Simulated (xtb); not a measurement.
# SiNH₄S: frequency calculation (part 1 of 2)

SiNH₄S, multiplicity 2, SMILES N[SiH2][S], computed with GFN2-xTB (xtb 6.7.1 later snapshot).

The geometry was optimised with GFN2-xTB.

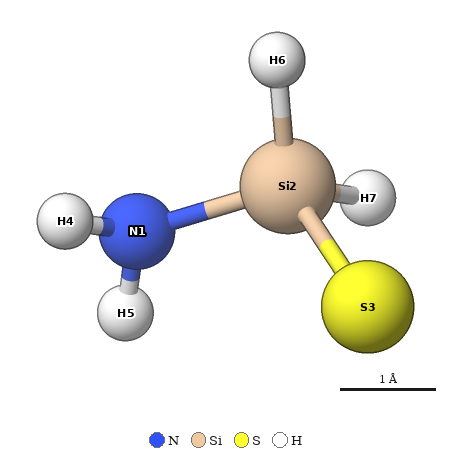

*The structure as given in the input (ball-and-stick view, seen at a tilt; atoms are numbered from 1 in the order of the input).*

Bond lengths as drawn: H–N 1.01 Å, H–Si 1.45 Å, N–Si 1.72 Å and S–Si 2.14 Å.

## Summary

| quantity | value |
| --- | --- |
| outcome | converged |
| electrons treated | 19 |
| total energy | −9.937028 hartree |
| dispersion energy | −0.003767 hartree |
| basis functions | 28 |
| zero-point energy | 0.042433 hartree |
| dipole moment | 2.93 D |
| wavenumbers, lowest and highest | 136 and 3499 cm⁻¹ |
| hardware | 1 thread of Arm Neoverse V1, 24 GiB of memory available, shared host |
| wall time | 0.81 s |
| peak memory | 0.072 GiB |

The record of the run, not the program, notes: no spin polarisation: high-spin states lie too high.

## Input file (struc.xyz)
```
7

N     -0.72694000     0.02947800    -0.82361100
Si     0.62907800    -0.00866800     0.23869400
S      0.06475000    -0.18479600     2.29288800
H     -1.33120200     0.83604600    -0.81674900
H     -1.27875200    -0.80542900    -0.94264500
H      1.31253100     1.26588900     0.09768900
H      1.39173600    -1.20052100    -0.09196500
```

## File .CHRG
```
0
```

## File .UHF
```
1
```

Command:
```bash
xtb struc.xyz --raman --hess --ptb -P 1 > out.txt
```

## What the program printed
```
* xtb version 6.7.1
   ID    Z sym.   atoms
    1    7 N      1
    2   14 Si     2
    3   16 S      3
    4    1 H      4-7

           -------------------------------------------------
          |                Calculation Setup                |
           -------------------------------------------------

          program call               : xtb struc.xyz --raman --hess --ptb -P 1
          coordinate file            : struc.xyz
          omp threads                :                     1

           -------------------------------------------------
          |                 G F N 2 - x T B                 |
           -------------------------------------------------

      * Hamiltonian:
        H0-scaling (s, p, d)           1.850000    2.230000    2.230000
        zeta-weighting                 0.500000
      * Dispersion:
        s8                             2.700000
        a1                             0.520000
        a2                             5.000000
        s9                             5.000000
      * Repulsion:
        kExp                           1.500000    1.000000
        rExp                           1.000000
      * Coulomb:
        alpha                          2.000000
        third order                    shell-resolved
        anisotropic                    true
        a3                             3.000000
        a5                             4.000000
        cn-shift                       1.200000
        cn-exp                         4.000000
        max-rad                        5.000000

          ...................................................
          :                      SETUP                      :
          :.................................................:
          :  # basis functions                  28          :
          :  # atomic orbitals                  26          :
          :  # shells                           12          :
          :  # electrons                        19          :
          :  max. iterations                   250          :
          :  Hamiltonian                  GFN2-xTB          :
          :  restarted?                      false          :
          :  GBSA solvation                  false          :
          :  PC potential                    false          :
          :  electronic temp.          300.0000000     K    :
          :  accuracy                    1.0000000          :
          :  -> integral cutoff          0.2500000E+02      :
          :  -> integral neglect         0.1000000E-07      :
          :  -> SCF convergence          0.1000000E-05 Eh   :
          :  -> wf. convergence          0.1000000E-03 e    :
          :  Broyden damping             0.4000000          :
          :  net charge                          0          :
          :  unpaired electrons                  1          :
          ...................................................

 iter      E             dE          RMSdq      gap      omega  full diag
   1     -9.6854363 -0.968544E+01  0.857E+00    5.56       0.0  T
   2     -9.9293588 -0.243922E+00  0.770E+00    3.15       1.0  T
   3     -9.9975547 -0.681960E-01  0.493E+00    4.47       1.0  T
   4    -10.0081831 -0.106283E-01  0.348E+00    4.71       1.0  T
   5    -10.0173753 -0.919220E-02  0.269E+00    5.11       1.0  T
   6    -10.0168822  0.493091E-03  0.213E+00    5.50       1.0  T
   7    -10.0199750 -0.309288E-02  0.601E-01    5.51       1.0  T
   8    -10.0202926 -0.317584E-03  0.210E-01    5.38       1.0  T
   9    -10.0202950 -0.242446E-05  0.113E-01    5.38       1.0  T
  10    -10.0203052 -0.101475E-04  0.883E-02    5.38       1.0  T
  11    -10.0203090 -0.377465E-05  0.283E-02    5.38       1.3  T
  12    -10.0203088  0.150992E-06  0.372E-02    5.38       1.0  T
  13    -10.0203094 -0.610540E-06  0.570E-03    5.38       6.6  T
  14    -10.0203094 -0.935416E-08  0.193E-03    5.38      19.6  T
  15    -10.0203094 -0.368781E-08  0.829E-04    5.38      45.6  T
  16    -10.0203094 -0.282560E-09  0.296E-04    5.38     127.5  T

   *** convergence criteria satisfied after 16 iterations ***

         #    Occupation            Energy/Eh            Energy/eV
      -------------------------------------------------------------
         1        2.0000           -0.7487809             -20.3754
       ...           ...                  ...                  ...
         4        2.0000           -0.5319306             -14.4746
         5        2.0000           -0.4754725             -12.9383
         6        2.0000           -0.4450587             -12.1107
         7        2.0000           -0.4340894             -11.8122
         8        2.0000           -0.3997404             -10.8775
         9        1.5166           -0.3841913             -10.4544
        10        1.4834           -0.3840652             -10.4509 (HOMO)
        11                         -0.1862842              -5.0691 (LUMO)
        12                         -0.1739038              -4.7322
        13                         -0.1499384              -4.0800
        14                         -0.0671274              -1.8266
        15                         -0.0501044              -1.3634
       ...                                ...                  ...
        26                          0.7268458              19.7785
      -------------------------------------------------------------
                  HL-Gap            0.1977810 Eh            5.3819 eV
             Fermi-level           -0.3346515 Eh           -9.1063 eV

 SCC (total)                   0 d,  0 h,  0 min,  0.005 sec
 SCC setup                      ...        0 min,  0.000 sec (  1.348%)
 Dispersion                     ...        0 min,  0.000 sec (  0.599%)
 classical contributions        ...        0 min,  0.000 sec (  0.129%)
 integral evaluation            ...        0 min,  0.001 sec (  9.663%)
 iterations                     ...        0 min,  0.004 sec ( 68.261%)
 molecular gradient             ...        0 min,  0.001 sec ( 18.221%)
 printout                       ...        0 min,  0.000 sec (  1.467%)

         :::::::::::::::::::::::::::::::::::::::::::::::::::::
         ::                     SUMMARY                     ::
         :::::::::::::::::::::::::::::::::::::::::::::::::::::
         :: total energy              -9.937028458071 Eh    ::
         :: gradient norm              0.000043553153 Eh/a0 ::
         :: HOMO-LUMO gap              5.381895165871 eV    ::
         ::.................................................::
         :: SCC energy               -10.020308143958 Eh    ::
         :: -> isotropic ES            0.028338191331 Eh    ::
         :: -> anisotropic ES          0.001685613539 Eh    ::
         :: -> anisotropic XC          0.003475865424 Eh    ::
         :: -> dispersion             -0.003767215499 Eh    ::
         :: repulsion energy           0.083279685888 Eh    ::
         :: add. restraining           0.000000000000 Eh    ::
         :: total charge               0.000000000000 e     ::
         :::::::::::::::::::::::::::::::::::::::::::::::::::::

           -------------------------------------------------
          |                Numerical Hessian                |
           -------------------------------------------------
step length          :   0.00500
SCC accuracy         :   0.30000
Hessian scale factor :   1.00000
frozen atoms in %    :   0.00000    0
RMS gradient         :   0.00004
estimated CPU  time      0.00 min
Hessian matrix computed using GFN2-xTB.

           -------------------------------------------------
          |                      P T B                      |
           -------------------------------------------------

                              @@@ @

Calculating vibrational intensities using PTB ...
estimated CPU  time      0.01 min
... done.

writing file <hessian>, containing the non-mass-weighted Hessian matrix in atomic units (Eₕ/Bohr²).

 projected vibrational frequencies (cm⁻¹)
eigval :       -0.00    -0.00     0.00     0.00     0.00     0.00
eigval :      136.02   171.03   455.42   486.69   534.95   592.86
eigval :      694.84   726.18   811.00   874.42  1509.59  2331.63
eigval :     2336.41  3466.29  3498.71
           -------------------------------------------------
          |                Property Printout                |
           -------------------------------------------------

    * Orbital Energies and Occupations

         #    Occupation            Energy/Eh            Energy/eV
      -------------------------------------------------------------
         1        2.0000           -0.7487807             -20.3754
         2        2.0000           -0.6792313             -18.4828
         3        2.0000           -0.5954436             -16.2028
         4        2.0000           -0.5319297             -14.4745
         5        2.0000           -0.4754718             -12.9382
         6        2.0000           -0.4450585             -12.1107
         7        2.0000           -0.4340889             -11.8122
         8        2.0000           -0.3997402             -10.8775
         9        1.5166           -0.3841919             -10.4544
        10        1.4834           -0.3840656             -10.4510 (HOMO)
        11                         -0.1862839              -5.0690 (LUMO)
        12                         -0.1739035              -4.7322
        13                         -0.1499381              -4.0800
        14                         -0.0671274              -1.8266
        15                         -0.0501042              -1.3634
        16                         -0.0183845              -0.5003
        17                          0.0064036               0.1743
        18                          0.0069702               0.1897
        19                          0.0524784               1.4280
        20                          0.0692289               1.8838
        21                          0.0892233               2.4279
       ...                                ...                  ...
        26                          0.7268461              19.7785
      -------------------------------------------------------------
                  HL-Gap            0.1977817 Eh            5.3819 eV
             Fermi-level           -0.3346517 Eh           -9.1063 eV
```
